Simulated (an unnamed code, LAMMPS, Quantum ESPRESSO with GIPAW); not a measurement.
# What 73Ge and 17O NMR sees in a model germanate glass

The model is a germanate glass of 24 atoms, Ge7K2O15, relaxed by DFT.

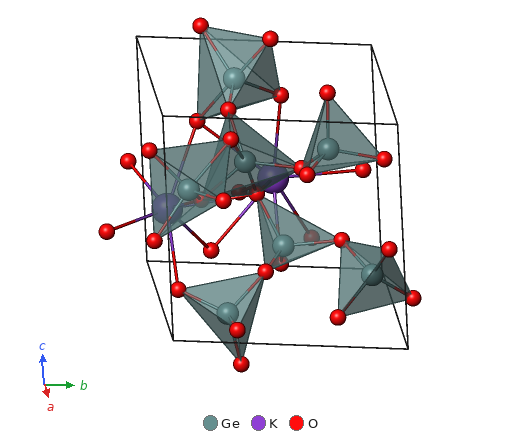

The relaxed model (germanium teal, potassium purple, oxygen red). Some periodic images of atoms are drawn too.

| atom | surroundings | further | mean bond (Å) | bridge angle (°) |
| --- | --- | --- | --- | --- |
| Ge1 | Ge[5] | next 5 Ge | 1.873 | 129 |
| Ge2 | Ge[4] | next 4 Ge | 1.769 | 129 |
| Ge3 | Ge[5] | next 5 Ge (an anion bridges three) (a shared edge) | 1.854 | 124 |
| Ge4 | Ge[4] | next 5 Ge (an anion bridges three) | 1.762 | 127 |
| Ge5 | Ge[5] | next 5 Ge (an anion bridges three) (a shared edge) | 1.841 | 125 |
| Ge6 | Ge[4] | next 4 Ge | 1.757 | 133 |
| Ge7 | Ge[4] | next 4 Ge | 1.761 | 124 |
| O10 | bridging Ge-O-Ge | near 1 K | 1.770 | 136 |
| O11 | bridging Ge-O-Ge | near 1 K | 1.787 | 131 |
| O12 | bridging Ge-O-Ge | near 1 K | 1.827 | 136 |
| O13 | bridging Ge-O-Ge | near 1 K | 1.763 | 128 |
| O14 | bridging Ge-O-Ge | - | 1.761 | 145 |
| O15 | bridging Ge-O-Ge | near 1 K | 1.787 | 128 |
| O16 | bridging Ge-O-Ge | near 1 K | 1.760 | 125 |
| O17 | bridging Ge-O-Ge | - | 1.780 | 137 |
| O18 | bridging Ge-O-Ge | near 1 K | 1.822 | 109 |
| O19 | bridging Ge-O-Ge | near 2 K | 1.852 | 119 |
| O20 | bridging Ge-O-Ge | near 2 K | 1.814 | 122 |
| O21 | bridging Ge-O-Ge | near 1 K | 1.780 | 123 |
| O22 | O on 3 (GeGeGe) | - | 1.910 | - |
| O23 | bridging Ge-O-Ge | near 2 K | 1.816 | 119 |
| O24 | bridging Ge-O-Ge | near 2 K | 1.836 | 124 |

Q: Estimate the NMR parameters of these atoms (PBEsol; GIPAW shieldings, PAW field gradients).

σ_iso holds no macroscopic shape term. C_Q is for 73Ge and 17O.

| atom | σ_iso (ppm) | span (ppm) | C_Q (MHz) | η_Q |
| --- | --- | --- | --- | --- |
| Ge1 | 1446 | 237 | -16.08 | 0.51 |
| Ge2 | 1320 | 165 | -28.7 | 0.77 |
| Ge3 | 1405 | 427 | -37.2 | 0.83 |
| Ge4 | 1327 | 98 | 29.5 | 0.09 |
| Ge5 | 1429 | 378 | -13.46 | 0.67 |
| Ge6 | 1329 | 96 | -22.0 | 0.30 |
| Ge7 | 1296 | 125 | -14.40 | 0.69 |
| O10 | 136.8 | 68.6 | -8.40 | 0.69 |
| O11 | 127.8 | 151.8 | -7.77 | 0.34 |
| O12 | 84.2 | 115.4 | -8.18 | 0.59 |
| O13 | 157.2 | 56.9 | -7.56 | 0.59 |
| O14 | 155.7 | 96.1 | -8.48 | 0.36 |
| O15 | 124.6 | 85.9 | -7.83 | 0.87 |
| O16 | 136.3 | 47.5 | 7.55 | 0.97 |
| O17 | 116.8 | 174.0 | -8.34 | 0.55 |
| O18 | 55.0 | 262.0 | -6.24 | 0.73 |
| O19 | 95.0 | 141.6 | -8.00 | 0.71 |
| O20 | 121.0 | 62.2 | -6.92 | 0.62 |
| O21 | 160.3 | 62.3 | -7.40 | 0.75 |
| O22 | 36.0 | 149.3 | -5.50 | 0.89 |
| O23 | 129.6 | 77.2 | -6.37 | 0.65 |
| O24 | 71.8 | 163.1 | -7.13 | 0.70 |

Higher coordination shields Ge: the mean shift (read from the shieldings) drops by 109 ppm for each further neighbour. Over the 14 sites of class bridging Ge-O-Ge, σ_iso falls with the mean bond length, by 8.4 ppm for each 0.01 Å (correlation -0.80). The shares of structural units belong to this one small cell, cooled at 20 K/ps, and are not those of a real glass. In tests on four oxide crystals this set-up gave field gradients 4 to 9 % above those of a second PAW code at oxygen, and 6 % below at Al in corundum. The k mesh (2×2×2, shifted) is coarse and was not converged for this cell.

Simulated data, not a measurement (program: the unnamed code and Quantum ESPRESSO with GIPAW).

Wall times in the study that this comes from, which may hold more runs than are used here (PBEsol, K2Ge7O15, 24 atoms, k-mesh 2×2×2), on shared hosts:

| program | run | cutoff | hardware | wall time |
| --- | --- | --- | --- | --- |
| unnamed code | SCF and fields at the nuclei | 420 eV | 4 threads of Arm Neoverse V1 | 11 s |

Each time is that of one step. Some steps read the files of earlier runs, which need not all be listed here.

[Hosts, paths, dates, database ids (printed as entryN), source tags and the programs' standing remarks are cut or masked in the printed files.]

[Where a shifted k mesh is named, it is that of the shielding runs; field gradients and relaxations by the unnamed code can have run on the unshifted mesh.]

[This study's Quantum ESPRESSO runs used a patched development version (8.0dev).]
